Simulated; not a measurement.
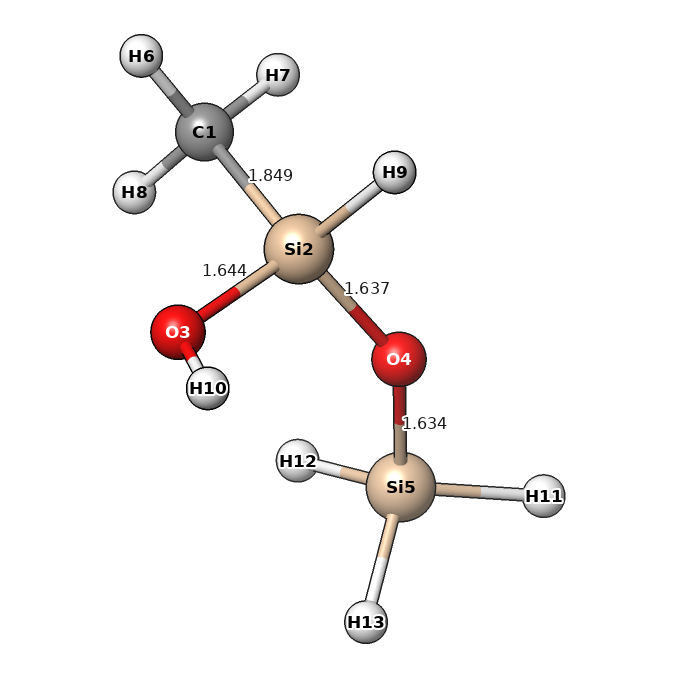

The numbers beside the sticks are distances in Å. Sticks don't show bond order. Computed geometry: PBE0-D4/def2-TZVP optimisation. No frequency run is at hand to confirm it as a minimum.

Which of the marked bonds are single, double, triple or aromatic?

C1–Si2 single; Si2–O3 single; Si2–O4 single; O4–Si5 single.

Write the SMILES.

C[Si@@H](O)O[SiH3]

Run time: the PBE0-D4/def2-TZVP relaxation behind this needed 51 s of wall time on one NVIDIA H100 GPU, with 2 threads of AMD EPYC 7R13. Shared host and GPU; development build.
